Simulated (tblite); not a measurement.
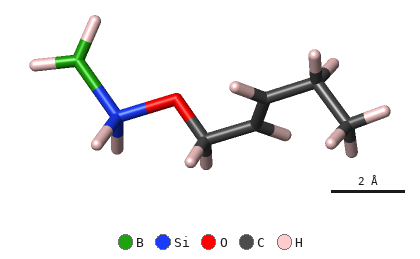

The structure as given in the input (stick view, seen at a tilt). Bond lengths as drawn: B–H 1.18 to 1.19 Å, B–Si 1.92 Å, C–C 1.33 to 1.53 Å, C–H 1.09 to 1.12 Å, C–O 1.39 Å, H–Si 1.47 to 1.48 Å and O–Si 1.74 Å.

C5H13BOSi: geometry relaxation (part 1 of 2)

C5H13BOSi, computed with GFN2-xTB geometry optimisation, gas phase (tblite 0.8.0).

It belongs to a series of runs on one base structure; here: H on Si replaced by BH2.

## What the program printed
```
step      E/eV     max force
  0    -662.29920    2.709
  1    -662.47350    1.662
  2    -662.54694    1.364
  3    -662.58215    0.641
  4    -662.60241    0.377
  5    -662.62066    0.367
  6    -662.63597    0.381
  7    -662.64941    0.298
  8    -662.65750    0.202
  9    -662.66278    0.224
 10    -662.66667    0.158
 11    -662.66974    0.151
 12    -662.67203    0.138
 13    -662.67396    0.115
 14    -662.67577    0.106
 15    -662.67764    0.121
 16    -662.67981    0.141
 17    -662.68232    0.133
 18    -662.68519    0.121
 19    -662.68848    0.169
 20    -662.69185    0.192
 21    -662.69473    0.153
 22    -662.69710    0.120
 23    -662.69941    0.139
 24    -662.70181    0.135
 25    -662.70410    0.107
 26    -662.70599    0.099
 27    -662.70752    0.096
 28    -662.70918    0.103
 29    -662.71156    0.135
 30    -662.71510    0.139
 31    -662.72001    0.155
 32    -662.72594    0.206
 33    -662.73277    0.274
 34    -662.74024    0.321
 35    -662.74549    0.198
 36    -662.74683    0.264
 37    -662.74990    0.124
 38    -662.75158    0.091
 39    -662.75456    0.091
 40    -662.75600    0.103
 41    -662.75732    0.105
 42    -662.75872    0.078
 43    -662.76039    0.104
 44    -662.76230    0.110
 45    -662.76449    0.142
 46    -662.76672    0.141
 47    -662.76890    0.121
 48    -662.77118    0.116
 49    -662.77387    0.114
 50    -662.77584    0.167
 51    -662.77937    0.196
 52    -662.78209    0.167
 53    -662.78721    0.103
 54    -662.78985    0.116
 55    -662.79413    0.142
 56    -662.79688    0.160
 57    -662.79974    0.137
 58    -662.80250    0.119
 59    -662.80522    0.087
 60    -662.80696    0.080
 61    -662.80783    0.100
 62    -662.80879    0.099
 63    -662.80978    0.053
 64    -662.81072    0.049
 65    -662.81108    0.048
 66    -662.81152    0.047
 67    -662.81187    0.041
 68    -662.81222    0.036
 69    -662.81248    0.045
 70    -662.81275    0.049
 71    -662.81304    0.048
 72    -662.81342    0.043
 73    -662.81386    0.045
 74    -662.81428    0.043
 75    -662.81459    0.033
 76    -662.81487    0.037
 77    -662.81518    0.039
 78    -662.81556    0.044
 79    -662.81589    0.038
 80    -662.81610    0.030
 81    -662.81622    0.024
 82    -662.81636    0.032
 83    -662.81656    0.044
 84    -662.81685    0.043
 85    -662.81719    0.043
 86    -662.81756    0.047
 87    -662.81796    0.047
 88    -662.81836    0.046
 89    -662.81871    0.052
 90    -662.81903    0.049
 91    -662.81935    0.040
 92    -662.81978    0.053
 93    -662.82012    0.041
 94    -662.82040    0.037
 95    -662.82061    0.034
 96    -662.82081    0.034
 97    -662.82097    0.035
 98    -662.82109    0.024
 99    -662.82117    0.027
100    -662.82125    0.031
101    -662.82134    0.034
102    -662.82144    0.037
103    -662.82153    0.020
104    -662.82161    0.021
105    -662.82168    0.025
106    -662.82178    0.028
107    -662.82194    0.035
108    -662.82213    0.033
109    -662.82233    0.033
110    -662.82252    0.034
111    -662.82271    0.037
112    -662.82291    0.032
113    -662.82308    0.029
114    -662.82320    0.022
115    -662.82328    0.024
116    -662.82338    0.028
117    -662.82352    0.027
118    -662.82366    0.031
119    -662.82380    0.029
120    -662.82396    0.026
121    -662.82418    0.029
122    -662.82447    0.042
123    -662.82478    0.039
124    -662.82502    0.031
125    -662.82518    0.025
126    -662.82530    0.022
127    -662.82542    0.023
128    -662.82551    0.023
129    -662.82558    0.028
130    -662.82564    0.018
131    -662.82569    0.013
132    -662.82572    0.011
133    -662.82575    0.012
134    -662.82577    0.009
```

## Trajectory as extended XYZ (Å, eV, eV/Å), 23 of the 135 frames kept, from step=0 to step=134
```
21
Properties=species:S:1:pos:R:3:forces:R:3 step=0 energy=-662.29920
B    -4.4925    0.6590    0.3750   -0.4280   0.5960  -0.0650
Si   -3.1271   -0.6965    0.3856    0.7670   1.2430  -0.2640
O    -1.6132   -0.0047   -0.1080   -2.1120  -1.4920   0.8080
C    -0.6292   -0.9903   -0.1005    0.8290  -0.5410   0.0580
C     0.6777   -0.3981   -0.5058    0.6850   0.6700   0.3200
C     1.2666    0.5597    0.2138   -0.1550  -0.1540  -0.3430
C     2.5788    1.1787   -0.2064   -0.1690   0.3770   0.3790
C     3.7399    0.1973   -0.0330    0.1970  -0.3760  -0.0010
H    -4.2306    1.7621    0.0504   -0.3120  -0.1880   0.1230
H    -5.6100    0.3867    0.6953    0.6030   0.1760  -0.1770
H    -2.9939   -1.2334    1.7595    0.2580  -0.2270  -0.1340
H    -3.5081   -1.7882   -0.5211    0.2780  -0.2890  -0.0190
H    -0.8805   -1.8137   -0.7982   -0.0430   0.2080   0.3340
H    -0.4971   -1.4260    0.9274   -0.2880   0.1750  -0.6160
H     1.1481   -0.7477   -1.4214   -0.1820   0.0560   0.1520
H     0.7870    0.9290    1.1311    0.3090  -0.2370  -0.4860
H     2.5172    1.5148   -1.2572    0.0630  -0.1760   0.4000
H     2.7741    2.0620    0.4300   -0.0700  -0.2690  -0.3380
H     3.5926   -0.6864   -0.6913    0.1700   0.5620   0.5240
H     3.8076   -0.1447    1.0248   -0.0380   0.2140  -0.8050
H     4.6835    0.6975   -0.3090   -0.3610  -0.3290   0.1500
21
Properties=species:S:1:pos:R:3:forces:R:3 step=6 energy=-662.63597
B    -4.4997    0.7135    0.3624   -0.0420   0.1320  -0.0170
Si   -3.1673   -0.6690    0.3950    0.3560   0.1030  -0.0870
O    -1.6879   -0.1217   -0.0639   -0.2530   0.1360   0.0060
C    -0.6060   -1.0125   -0.1006   -0.0230  -0.1400   0.0580
C     0.6837   -0.3718   -0.5090   -0.0550   0.0060  -0.0040
C     1.2783    0.5749    0.1971   -0.0890  -0.0360   0.0290
C     2.5843    1.1917   -0.1906   -0.0500   0.0690  -0.0180
C     3.7363    0.2062   -0.0348    0.1460  -0.1260   0.0560
H    -4.2790    1.8089    0.0505   -0.1150   0.1940  -0.0220
H    -5.5779    0.4042    0.6836   -0.0530   0.1070  -0.0170
H    -2.9665   -1.2662    1.7267   -0.0310  -0.2020   0.1440
H    -3.4658   -1.8044   -0.4937   -0.0650  -0.2400  -0.0230
H    -0.8664   -1.8235   -0.7840    0.1080  -0.1450  -0.0630
H    -0.5065   -1.4398    0.9037    0.1270  -0.1390   0.0470
H     1.1353   -0.7385   -1.4196   -0.0480   0.0450  -0.0650
H     0.8108    0.9171    1.1080    0.0120   0.0390   0.0660
H     2.5277    1.5030   -1.2321    0.0540   0.0880  -0.1310
H     2.7762    2.0718    0.4220    0.0160   0.0420   0.0080
H     3.5980   -0.6662   -0.6687   -0.0530   0.0310  -0.0290
H     3.8068   -0.1395    0.9925    0.0010   0.0070   0.0750
H     4.6767    0.6788   -0.3033    0.0550   0.0300  -0.0140
21
Properties=species:S:1:pos:R:3:forces:R:3 step=12 energy=-662.67203
B    -4.4943    0.7508    0.3537    0.0420  -0.0350   0.0000
Si   -3.1672   -0.6706    0.3981   -0.0080  -0.0740   0.0030
O    -1.6875   -0.1439   -0.0630   -0.0670  -0.0600   0.0400
C    -0.6022   -1.0361   -0.0971    0.0330  -0.0180   0.0120
C     0.6735   -0.3664   -0.5081    0.0230  -0.0250  -0.0440
C     1.2736    0.5797    0.1948    0.0400   0.0290   0.0270
C     2.5849    1.1976   -0.1967   -0.0040   0.0360   0.0020
C     3.7412    0.2086   -0.0285   -0.0090  -0.0080  -0.0080
H    -4.3246    1.8642    0.0470    0.0510  -0.0270  -0.0050
H    -5.5780    0.4457    0.6724    0.0070   0.0320  -0.0100
H    -2.9764   -1.3186    1.7292   -0.0780   0.0410  -0.0860
H    -3.4700   -1.8483   -0.4688   -0.0470   0.0900   0.0940
H    -0.8387   -1.8540   -0.7858    0.0150  -0.0100  -0.0200
H    -0.4830   -1.4763    0.9015    0.0170  -0.0190   0.0290
H     1.1097   -0.7153   -1.4332    0.0020   0.0460  -0.0580
H     0.8227    0.9203    1.1173    0.0310  -0.0190   0.0030
H     2.5467    1.5171   -1.2405   -0.0070  -0.0190  -0.0160
H     2.7769    2.0783    0.4157   -0.0090   0.0350   0.0240
H     3.5891   -0.6565   -0.6677    0.0030  -0.0330   0.0040
H     3.8095   -0.1354    1.0011   -0.0210   0.0230   0.0000
H     4.6852    0.6761   -0.3004   -0.0150   0.0170   0.0100
21
Properties=species:S:1:pos:R:3:forces:R:3 step=18 energy=-662.68519
B    -4.4787    0.7567    0.3496   -0.0110   0.0550  -0.0150
Si   -3.1738   -0.6771    0.4007   -0.0820  -0.0710   0.0400
O    -1.6856   -0.1819   -0.0494    0.0690  -0.0290  -0.0040
C    -0.5849   -1.0588   -0.0917    0.0400   0.0330  -0.0460
C     0.6777   -0.3624   -0.5172   -0.0250   0.0440  -0.0030
C     1.2802    0.5794    0.1928    0.0040   0.0200  -0.0110
C     2.5853    1.2106   -0.2024   -0.0210  -0.0580  -0.0100
C     3.7371    0.2127   -0.0269   -0.0360   0.0760   0.0140
H    -4.2987    1.8650    0.0413    0.1010   0.0570  -0.0350
H    -5.5714    0.4837    0.6609   -0.0090  -0.0440   0.0140
H    -3.0343   -1.3344    1.7213    0.0040   0.0050   0.1020
H    -3.5233   -1.8533   -0.4308   -0.0290  -0.0270  -0.0830
H    -0.8107   -1.8718   -0.7914    0.0020  -0.0130   0.0470
H    -0.4542   -1.5021    0.9067    0.0180   0.0250  -0.0730
H     1.0938   -0.6699   -1.4696   -0.0430   0.0220   0.0680
H     0.8475    0.9050    1.1301    0.0240  -0.0810  -0.0060
H     2.5505    1.5193   -1.2513   -0.0140   0.0100   0.0670
H     2.7721    2.0935    0.4153   -0.0060  -0.0690  -0.0930
H     3.5853   -0.6605   -0.6598    0.0090   0.0740   0.0460
H     3.7965   -0.1197    1.0074   -0.0010   0.0030  -0.0180
H     4.6808    0.6830   -0.2948    0.0070  -0.0320  -0.0030
21
Properties=species:S:1:pos:R:3:forces:R:3 step=24 energy=-662.70181
B    -4.4501    0.7794    0.3376    0.0390  -0.0200   0.0050
Si   -3.1997   -0.7128    0.4179   -0.0180   0.0960   0.0060
O    -1.6973   -0.2486   -0.0258    0.0150   0.0040  -0.0350
C    -0.5646   -1.0811   -0.0963   -0.0670  -0.0310   0.0240
C     0.6672   -0.3394   -0.5351   -0.0600   0.0210   0.0000
C     1.2851    0.5779    0.1925   -0.0290  -0.0700  -0.0060
C     2.5777    1.2188   -0.2144    0.0080   0.0260   0.0120
C     3.7309    0.2328   -0.0172    0.0140  -0.0230  -0.0080
H    -4.2121    1.8800    0.0194   -0.0050  -0.0890   0.0210
H    -5.5542    0.5267    0.6462    0.0940   0.0870  -0.0430
H    -3.1123   -1.3471    1.7547    0.0400  -0.0240   0.0410
H    -3.6080   -1.8652   -0.4179    0.0320  -0.0570  -0.0540
H    -0.7695   -1.9056   -0.7883   -0.0230   0.0170  -0.0310
H    -0.3965   -1.5262    0.8929    0.0070   0.0250   0.0480
H     1.0579   -0.5999   -1.5092   -0.0370   0.0070  -0.0310
H     0.8903    0.8459    1.1620    0.0040  -0.0190   0.0410
H     2.5435    1.5246   -1.2612   -0.0280  -0.0430  -0.0410
H     2.7624    2.1058    0.3888   -0.0160   0.0810   0.0420
H     3.5812   -0.6452   -0.6382    0.0000  -0.0450  -0.0290
H     3.7786   -0.0920    1.0193    0.0210   0.0230   0.0210
H     4.6805    0.6882   -0.2866    0.0060   0.0350   0.0170
21
Properties=species:S:1:pos:R:3:forces:R:3 step=30 energy=-662.71510
B    -4.3969    0.7903    0.3288   -0.0150  -0.0020  -0.0060
Si   -3.2157   -0.7463    0.4354    0.0800  -0.0820  -0.0330
O    -1.7109   -0.3000   -0.0200   -0.1090   0.0350   0.0510
C    -0.5628   -1.1046   -0.0945   -0.0120   0.0640  -0.0030
C     0.6332   -0.3159   -0.5530    0.0880  -0.0880   0.0110
C     1.2847    0.5574    0.1989   -0.0070   0.0220   0.0480
C     2.5622    1.2256   -0.2170   -0.0210  -0.0260  -0.0370
C     3.7258    0.2520   -0.0097    0.0380  -0.0170   0.0450
H    -4.1172    1.8709    0.0008    0.0970   0.0730  -0.0330
H    -5.5131    0.6090    0.6166   -0.0780  -0.0120   0.0260
H    -3.1495   -1.3648    1.7901    0.0410  -0.0060  -0.1260
H    -3.6472   -1.8877   -0.4229    0.0770   0.0460   0.1060
H    -0.7546   -1.9290   -0.7922    0.0210  -0.0130   0.0750
H    -0.3583   -1.5292    0.8989   -0.0710  -0.0180  -0.0490
H     0.9862   -0.5273   -1.5529   -0.0520   0.0490  -0.0540
H     0.9364    0.7680    1.2005   -0.0030  -0.0380   0.0350
H     2.5179    1.4993   -1.2712   -0.0160   0.0220  -0.0590
H     2.7341    2.1333    0.3667   -0.0460  -0.0780  -0.0200
H     3.5843   -0.6376   -0.6207    0.0110   0.0450   0.0190
H     3.7761   -0.0562    1.0311   -0.0030  -0.0220   0.0500
H     4.6764    0.7098   -0.2726   -0.0210   0.0480  -0.0450
21
Properties=species:S:1:pos:R:3:forces:R:3 step=37 energy=-662.74990
B    -4.3163    0.8177    0.3081    0.0000  -0.0050  -0.0180
Si   -3.2281   -0.7883    0.4469    0.0210  -0.0400  -0.0240
O    -1.7358   -0.3263   -0.0170    0.0110   0.0000  -0.0380
C    -0.5800   -1.1178   -0.0862    0.0000  -0.0140   0.0070
C     0.5840   -0.3058   -0.5698   -0.0660   0.0680   0.0180
C     1.2828    0.4963    0.2178    0.0130  -0.0470   0.0070
C     2.5191    1.2093   -0.2296   -0.0170  -0.0070   0.0130
C     3.7239    0.2939    0.0180   -0.0250   0.0200  -0.0470
H    -3.8938    1.8492   -0.0382   -0.0160   0.0270   0.0050
H    -5.4535    0.7627    0.5711   -0.0110  -0.0080   0.0110
H    -3.1354   -1.4202    1.7884   -0.0100   0.0170  -0.0310
H    -3.6242   -1.9435   -0.3988   -0.0320   0.0200   0.0360
H    -0.7505   -1.9633   -0.7618   -0.0690  -0.0210  -0.0050
H    -0.3690   -1.5236    0.9106    0.0020  -0.0010   0.0360
H     0.8060   -0.3696   -1.6279    0.0290  -0.0090   0.0740
H     1.0230    0.5869    1.2667    0.0620  -0.0800  -0.0720
H     2.4510    1.4324   -1.2972    0.0470   0.0230   0.0560
H     2.6430    2.1441    0.3200    0.0060  -0.0170  -0.0190
H     3.6125   -0.6097   -0.5773    0.0510  -0.0120   0.0190
H     3.7843    0.0024    1.0665    0.0070   0.0890  -0.0710
H     4.6481    0.7901   -0.2695    0.0000  -0.0040   0.0440
21
Properties=species:S:1:pos:R:3:forces:R:3 step=43 energy=-662.76039
B    -4.2729    0.8352    0.2883    0.0060   0.0130   0.0100
Si   -3.2423   -0.8104    0.4460   -0.0890   0.0520   0.0100
O    -1.7524   -0.3587   -0.0212    0.0330  -0.0040  -0.0200
C    -0.5889   -1.1363   -0.0817    0.0020  -0.0110   0.0030
C     0.5458   -0.2936   -0.5758    0.0410  -0.0100   0.0060
C     1.2901    0.4546    0.2207    0.0400  -0.0460   0.0040
C     2.4990    1.2021   -0.2406    0.0390   0.0090  -0.0010
C     3.7259    0.3237    0.0222    0.0130   0.0410   0.0130
H    -3.7888    1.8437   -0.0538   -0.0580  -0.0170   0.0120
H    -5.4135    0.8433    0.5473    0.0180  -0.0200  -0.0060
H    -3.1586   -1.4426    1.7829   -0.0010   0.0250   0.0600
H    -3.6602   -1.9718   -0.3695   -0.0490  -0.0290  -0.0640
H    -0.7570   -1.9935   -0.7441    0.0040   0.0050  -0.0270
H    -0.3595   -1.5273    0.9178   -0.0390   0.0210   0.0250
H     0.7191   -0.2794   -1.6414   -0.0410  -0.0410  -0.0600
H     1.1015    0.4538    1.2869    0.0460  -0.0010  -0.0130
H     2.4334    1.4204   -1.3081   -0.0300  -0.0200   0.0100
H     2.5995    2.1465    0.2965   -0.0060  -0.0070   0.0360
H     3.6453   -0.5991   -0.5497    0.0410   0.0360   0.0280
H     3.7840    0.0691    1.0781    0.0240  -0.0080   0.0000
H     4.6415    0.8372   -0.2598    0.0050   0.0100  -0.0270
21
Properties=species:S:1:pos:R:3:forces:R:3 step=49 energy=-662.77387
B    -4.2490    0.8532    0.2745   -0.0410  -0.0590   0.0150
Si   -3.2719   -0.8204    0.4330    0.0910   0.0000   0.0000
O    -1.7785   -0.3769   -0.0468   -0.0300  -0.0570  -0.0140
C    -0.6086   -1.1498   -0.0756   -0.0280  -0.0120   0.0110
C     0.5252   -0.3081   -0.5789   -0.0910  -0.0550  -0.0090
C     1.3302    0.3757    0.2152   -0.0440   0.0470  -0.0480
C     2.4946    1.1868   -0.2480    0.0140  -0.0340   0.0040
C     3.7574    0.3745    0.0295    0.0850  -0.0470   0.0090
H    -3.7420    1.8475   -0.0595    0.0060   0.0700  -0.0210
H    -5.3846    0.8873    0.5327   -0.1120   0.0040   0.0210
H    -3.1709   -1.4252    1.7871   -0.0300   0.0280  -0.0370
H    -3.7222   -1.9912   -0.3668    0.0180   0.0830   0.0280
H    -0.7742   -2.0162   -0.7291    0.0690  -0.0010   0.0410
H    -0.3990   -1.5132    0.9389    0.0140  -0.0180  -0.0380
H     0.6133   -0.2335   -1.6531    0.0100   0.0310  -0.0230
H     1.2221    0.2987    1.2867   -0.0380  -0.0330   0.0950
H     2.4076    1.4102   -1.3118    0.0280  -0.0280  -0.0110
H     2.5496    2.1276    0.3024   -0.0530   0.0230  -0.0030
H     3.7237   -0.5677   -0.5096   -0.0070  -0.0450  -0.0630
H     3.8159    0.1479    1.0911    0.0950   0.0220   0.0300
H     4.6524    0.9097   -0.2710    0.0430   0.0800   0.0120
21
Properties=species:S:1:pos:R:3:forces:R:3 step=55 energy=-662.79413
B    -4.2901    0.8719    0.2711   -0.0300   0.0410   0.0050
Si   -3.2956   -0.7933    0.4174   -0.0090  -0.0250   0.0020
O    -1.8010   -0.4093   -0.0973   -0.0130   0.0500  -0.0080
C    -0.6264   -1.1719   -0.0706    0.0320  -0.0010  -0.0300
C     0.5057   -0.3314   -0.5792    0.1020   0.0550   0.0030
C     1.3641    0.3029    0.2046    0.0130  -0.1070   0.0430
C     2.5120    1.1525   -0.2437   -0.0410  -0.0110   0.0320
C     3.8282    0.4163    0.0320   -0.0790   0.0470   0.0050
H    -3.8029    1.8847   -0.0548   -0.0550  -0.0390   0.0100
H    -5.4285    0.8792    0.5416    0.0180   0.0130  -0.0170
H    -3.1973   -1.3768    1.7786   -0.0040   0.0100  -0.0020
H    -3.7870   -1.9576   -0.3602    0.0010   0.0130   0.0060
H    -0.7529   -2.0546   -0.7078   -0.0280  -0.0620  -0.0090
H    -0.4440   -1.5148    0.9541    0.0600   0.0240   0.0200
H     0.5398   -0.2222   -1.6569    0.0300   0.0870   0.0880
H     1.3108    0.1662    1.2801   -0.0760  -0.0160  -0.0650
H     2.4247    1.3929   -1.3042    0.0160  -0.0770  -0.0150
H     2.4906    2.0906    0.3188    0.0630  -0.0180  -0.0280
H     3.8257   -0.5372   -0.4967    0.0910   0.0990   0.0460
H     3.9279    0.2224    1.0988    0.0020  -0.0390  -0.0390
H     4.6873    1.0065   -0.2849   -0.0920  -0.0430  -0.0480
21
Properties=species:S:1:pos:R:3:forces:R:3 step=61 energy=-662.80783
B    -4.3086    0.8884    0.2655    0.0080   0.0220  -0.0150
Si   -3.3124   -0.7792    0.4029   -0.0350   0.0060   0.0070
O    -1.8180   -0.4259   -0.1376    0.0170  -0.0030   0.0200
C    -0.6419   -1.1891   -0.0727    0.0170   0.0280   0.0050
C     0.4913   -0.3479   -0.5763    0.0370   0.0930   0.0020
C     1.3949    0.2159    0.2104   -0.0180  -0.0050   0.0070
C     2.5085    1.1127   -0.2360    0.0260  -0.0520   0.0190
C     3.8681    0.4651    0.0403    0.0100  -0.0190  -0.0240
H    -3.8193    1.8998   -0.0569   -0.0300  -0.0040   0.0000
H    -5.4471    0.9071    0.5348    0.0240  -0.0270  -0.0070
H    -3.2061   -1.3459    1.7691    0.0090   0.0050   0.0220
H    -3.8277   -1.9454   -0.3518   -0.0060  -0.0140  -0.0160
H    -0.7624   -2.0965   -0.6797    0.0110   0.0350  -0.0050
H    -0.4633   -1.4933    0.9654   -0.0020  -0.0180   0.0020
H     0.4708   -0.1425   -1.6386    0.0350   0.0040   0.0250
H     1.3723    0.0063    1.2748    0.0280   0.0130  -0.0540
H     2.4223    1.3321   -1.3023   -0.0550  -0.0420   0.0300
H     2.4463    2.0595    0.3123   -0.0020  -0.0740  -0.0370
H     3.9415   -0.4910   -0.4724   -0.0340  -0.0260  -0.0220
H     4.0044    0.2877    1.1047   -0.0140   0.0330   0.0030
H     4.6774    1.0990   -0.3149   -0.0260   0.0450   0.0390
21
Properties=species:S:1:pos:R:3:forces:R:3 step=67 energy=-662.81187
B    -4.3143    0.8918    0.2608    0.0080  -0.0150  -0.0070
Si   -3.3181   -0.7756    0.3992    0.0040   0.0170   0.0010
O    -1.8231   -0.4220   -0.1414    0.0110  -0.0220   0.0190
C    -0.6456   -1.1829   -0.0716   -0.0190   0.0030   0.0010
C     0.4878   -0.3417   -0.5729   -0.0270  -0.0160   0.0130
C     1.4058    0.1907    0.2157    0.0060   0.0000   0.0210
C     2.5104    1.0892   -0.2354   -0.0010   0.0140  -0.0060
C     3.8813    0.4726    0.0388    0.0000   0.0030  -0.0030
H    -3.8355    1.9072   -0.0590    0.0000   0.0180  -0.0130
H    -5.4505    0.9012    0.5324   -0.0280  -0.0170   0.0020
H    -3.2033   -1.3318    1.7697   -0.0070  -0.0070   0.0060
H    -3.8372   -1.9427   -0.3543    0.0090   0.0000   0.0080
H    -0.7622   -2.0926   -0.6761    0.0010   0.0360  -0.0190
H    -0.4694   -1.4877    0.9678   -0.0040   0.0040  -0.0240
H     0.4663   -0.1177   -1.6308   -0.0020   0.0000   0.0140
H     1.3944   -0.0365    1.2742    0.0210  -0.0040   0.0150
H     2.4054    1.2991   -1.3007    0.0060  -0.0110  -0.0180
H     2.4369    2.0359    0.3064   -0.0090   0.0240  -0.0030
H     3.9718   -0.4834   -0.4710    0.0190  -0.0030  -0.0080
H     4.0226    0.3094    1.1048   -0.0100  -0.0100   0.0020
H     4.6676    1.1347   -0.3157    0.0210  -0.0150   0.0010
```

Cost: the GFN2-xTB geometry optimisation behind this (21 atoms in its input) needed 2.3 s (wall time) on one thread of Intel Xeon at 2.7 GHz, with a peak memory of 0.18 GiB. The host was shared with other jobs.
